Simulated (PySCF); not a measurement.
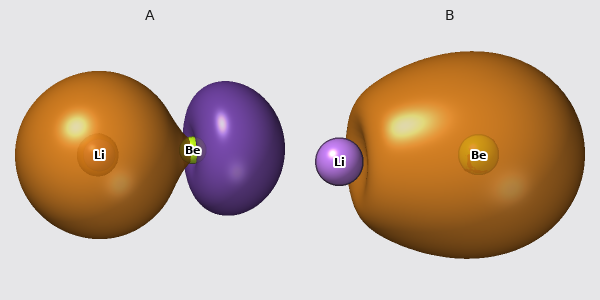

Figure. LiBe (doublet). Two frontier α-spin orbitals, each drawn at the value that holds 80 % of its norm (orange and purple are the two phases), in no order; of a degenerate pair one member is drawn.

Method: PBE0/cc-pVDZ(-PP), non-relativistic Hamiltonian with scalar-relativistic core potentials where named, at a bond length of 2.603 Å in PySCF 2.14.0.

### Name the orbitals and rank them from lowest to highest energy.

Orbital B: σ, occupied in this spin, −6.64 eV; mainly on Be (80 %).
Orbital A: σ, occupied in this spin, −3.69 eV; shared between the atoms (Li 50 %, Be 50 %).
